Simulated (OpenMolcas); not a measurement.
**Single-point calculation of C₂H₆Ga (part 1 of 2)**

The run: single-point calculation of C₂H₆Ga, multiplicity 2, SMILES C[Ga]C. Method and program: CASPT2/ANO-S-VDZP (OpenMolcas 26.06).

Some settings of this run were made unusual or wrong on purpose. The geometry comes from this level: PBE0-D4/def2-TZVP.

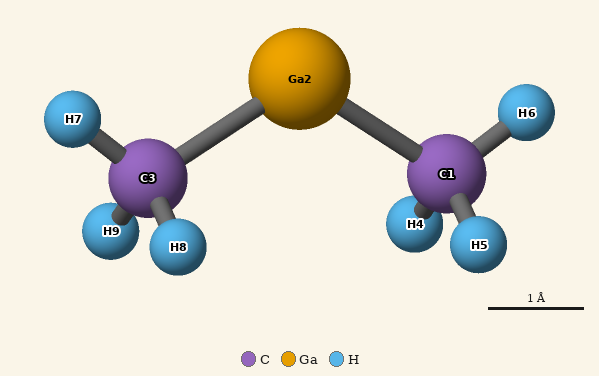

*The structure (ball-and-stick view, seen at a tilt; atoms are numbered from 1 in the order of the input). Sticks mark near contacts.*

## The input
```
&GATEWAY
COORD=struct.xyz
BASIS=ANO-S-VDZP
GROUP=NoSym
RICD
&SEWARD
&RASSCF
FILEORB=$CurrDir/step2.RasOrb
SPIN=2
NACTEL=5 0 0
INACTIVE=22
RAS2=5
ORBLISTING=Nothing
ORBAPPEAR=Compact
&CASPT2
IPEA=3
```

## File struct.xyz
```
9

C     -1.246620     1.163020     0.175280
Ga     0.456630     0.385560     0.873010
C      1.273950    -1.139610    -0.126050
H     -2.014290     0.382510     0.177460
H     -1.092470     1.479700    -0.861100
H     -1.602690     2.011340     0.758180
H      2.201980    -1.496820     0.318200
H      1.469380    -0.822030    -1.155250
H      0.554120    -1.963680    -0.159730
```

Launch command:
```bash
export MOLCAS_MEM=1860
pymolcas step12.inp > step12.log
```

## What the program printed
```
--- Start Module: gateway ---

                                              &GATEWAY

                       available to each process: 1.9 GB of memory, 1 thread

++    Symmetry information:
      ---------------------

                    Character Table for C1

                             E
                    a        1  x, y, xy, Rz, z, xz, Ry, yz, Rx, I
--

++    Basis set information:
      ----------------------

      Basis set label: C.ANO-S...3S2P1D.

      Electronic valence basis set:
      ------------------
      Associated Effective Charge   6.000000 au
      Associated Actual Charge      6.000000 au
      Nuclear Model: Point charge

      Shell  nPrim  nBasis  Cartesian Spherical Contaminant
         s      10       3        X
         p       6       2        X
         d       3       1                 X

      Basis set label: GA.ANO-S...5S4P2D.

      Electronic valence basis set:
      ------------------
      Associated Effective Charge  31.000000 au
      Associated Actual Charge     31.000000 au
      Nuclear Model: Point charge

      Shell  nPrim  nBasis  Cartesian Spherical Contaminant
         s      17       5        X
         p      15       4        X
         d       9       2                 X

      Basis set label: C.ANO-S...3S2P1D.

      Electronic valence basis set:
      ------------------
      Associated Effective Charge   6.000000 au
      Associated Actual Charge      6.000000 au
      Nuclear Model: Point charge

      Shell  nPrim  nBasis  Cartesian Spherical Contaminant
         s      10       3        X
         p       6       2        X
         d       3       1                 X

      Basis set label: H.ANO-S...2S1P.

      Electronic valence basis set:
      ------------------
      Associated Effective Charge   1.000000 au
      Associated Actual Charge      1.000000 au
      Nuclear Model: Point charge

      Shell  nPrim  nBasis  Cartesian Spherical Contaminant
         s       7       2        X
         p       3       1        X
--

++    Molecular structure info:
      -------------------------

                    ************************************************
                    **** Cartesian Coordinates / bohr, angstrom ****
                    ************************************************

     Center  Label                x              y              z                     x              y              z
        1      C1              -2.355770       2.197789       0.331231             -1.246620       1.163020       0.175280
        2      GA2              0.862906       0.728603       1.649750              0.456630       0.385560       0.873010
        3      C3               2.407417      -2.153551      -0.238200              1.273950      -1.139610      -0.126050
        4      H4              -3.806456       0.722839       0.335351             -2.014290       0.382510       0.177460
        5      H5              -2.064469       2.796228      -1.627243             -1.092470       1.479700      -0.861100
        6      H6              -3.028645       3.800882       1.432753             -1.602690       2.011340       0.758180
        7      H7               4.161139      -2.828580       0.601311              2.201980      -1.496820       0.318200
        8      H8               2.776726      -1.553412      -2.183106              1.469380      -0.822030      -1.155250
        9      H9               1.047135      -3.710817      -0.301846              0.554120      -1.963680      -0.159730

                    ***************************************
                    *    InterNuclear Distances / bohr    *
                    ***************************************

               1 C1            2 GA2           3 C3            4 H4            5 H5            6 H6
    1 C1       0.000000
    2 GA2      3.775828        0.000000
    3 C3       6.476601        3.775802        0.000000
    4 H4       2.068812        4.850837        6.871302        0.000000
    5 H5       2.068479        4.856262        6.813774        3.344433        0.000000
    6 H6       2.058158        4.962878        8.233961        3.359111        3.361925        0.000000
    7 H7       8.234527        4.962975        2.058151        8.727307        8.681193        9.814991
    8 H8       6.836367        4.853976        2.068627        7.406904        6.531884        8.685921
    9 H9       6.847787        4.852949        2.068694        6.604595        7.333512        8.720461

               7 H7            8 H8            9 H9
    7 H7       0.000000
    8 H8       3.360898        0.000000
    9 H9       3.360217        3.344402        0.000000

                    *******************************************
                    *    InterNuclear Distances / angstrom    *
                    *******************************************

               1 C1            2 GA2           3 C3            4 H4            5 H5            6 H6
    1 C1       0.000000
    2 GA2      1.998082        0.000000
    3 C3       3.427270        1.998068        0.000000
    4 H4       1.094768        2.566952        3.636137        0.000000
    5 H5       1.094592        2.569823        3.605694        1.769798        0.000000
    6 H6       1.089130        2.626242        4.357225        1.777565        1.779054        0.000000
    7 H7       4.357524        2.626293        1.089127        4.618292        4.593889        5.193870
    8 H8       3.617650        2.568613        1.094670        3.919565        3.456524        4.596391
    9 H9       3.623693        2.568070        1.094706        3.495001        3.880727        4.614669

               7 H7            8 H8            9 H9
    7 H7       0.000000
    8 H8       1.778510        0.000000
    9 H9       1.778150        1.769781        0.000000

                    **************************************
                    *    Valence Bond Angles / degree    *
                    **************************************
                          Atom centers                 Phi
                      4 H4       1 C1       5 H5       107.87
                      4 H4       1 C1       6 H6       108.97
                      5 H5       1 C1       6 H6       109.11
                      7 H7       3 C3       8 H8       109.06
                      7 H7       3 C3       9 H9       109.02
                      8 H8       3 C3       9 H9       107.87
--

            Nuclear Potential Energy            167.44423006 au

--- Stop Module: gateway /rc=_RC_ALL_IS_WELL_ ---

--- Start Module: seward ---

                                              &SEWARD

                       available to each process: 1.9 GB of memory, 1 thread

               SEWARD will generate:
                  Multipole Moment integrals up to order  2
                  Kinetic Energy integrals
                  Nuclear Attraction integrals (point charge)
                  One-Electron Hamiltonian integrals
                  Velocity integrals
                  Orbital angular momentum around (  0.5979   0.5049   1.1424 )
                  Velocity quadrupole around (  0.5979   0.5049   1.1424 )
                  RI decomposed two-electron repulsion integrals stored Cholesky style
                   - acCD auxiliary basis
                   - CD Threshold:   1.00E-04

                   Integrals are discarded if absolute value <: 1.00E-14
                   Integral cutoff threshold is set to       <: 1.00E-16

            Nuclear Potential Energy            167.44423006 au

      Basis set specifications :
      Symmetry species         a
      Basis functions           85

--- Stop Module: seward /rc=_RC_ALL_IS_WELL_ ---

--- Start Module: rasscf ---

                                              &RASSCF

                       available to each process: 1.9 GB of memory, 1 thread

      Header of the ONEINT file:
      --------------------------

      OrdInt status: non-squared

      Cartesian coordinates in angstrom:
      -----------------------------------------------------
      No.  Label        X            Y            Z
      -----------------------------------------------------
       1   C1        -1.24662000   1.16302000   0.17528000
       2   GA2        0.45663000   0.38556000   0.87301000
       3   C3         1.27395000  -1.13961000  -0.12605000
       4   H4        -2.01429000   0.38251000   0.17746000
       5   H5        -1.09247000   1.47970000  -0.86110000
       6   H6        -1.60269000   2.01134000   0.75818000
       7   H7         2.20198000  -1.49682000   0.31820000
       8   H8         1.46938000  -0.82203000  -1.15525000
       9   H9         0.55412000  -1.96368000  -0.15973000
      -----------------------------------------------------
      Nuclear repulsion energy =  167.44423006

++    Wave function specifications:
      -----------------------------

      Number of closed shell electrons          44
      Number of electrons in active shells       5
      Max number of holes in RAS1 space          0
      Max nr of electrons in RAS3 space          0
      Number of inactive orbitals               22
      Number of active orbitals                  5
      Number of secondary orbitals              58
      Spin quantum number                      0.5
      State symmetry                             1
--

++    Orbital specifications:
      -----------------------

      Symmetry species                           1
                                                 a
      Frozen orbitals                            0
      Inactive orbitals                         22
      Active orbitals                            5
      RAS1 orbitals                              0
      RAS2 orbitals                              5
      RAS3 orbitals                              0
      Secondary orbitals                        58
      Deleted orbitals                           0
      Number of basis functions                 85
--

++    CI expansion specifications:
      ----------------------------

      Number of CSFs                            75
      Number of determinants                   100
      Number of root(s) required                 1
      Root chosen for geometry opt.              1
      CI root used                               1

      highest root included in the CI            1
      max. size of the explicit Hamiltonian     75
--

++    Optimization specifications:
      ----------------------------

      RASSCF algorithm: LK RI/DF
      Maximum number of macro iterations       200
      Maximum number of SX iterations          100
      Threshold for RASSCF energy            1.000E-08
      Threshold for max MO rotation          1.000E-01
      Threshold for max BLB element          1.000E-04
      Level shift parameter                  5.000E-01
      Make Quasi-Newton update
--

      The MO-coefficients are taken from the file:
      step2.RasOrb
      Title: RASSCF average (pseudo-natural) orbitals

      Total molecular charge    0.00

      ************************************************************************************************************************
      *                                            Wave function control section                                             *
      ************************************************************************************************************************

                                         RASSCF iterations: Energy and convergence statistics
                                         ----------------------------------------------------
```

The OpenMolcas run behind this (9 atoms in its input) needed 4.2 s of wall time on one thread of Intel Xeon 6975P-C (Granite Rapids). The host was shared with other jobs, which can slow a run.
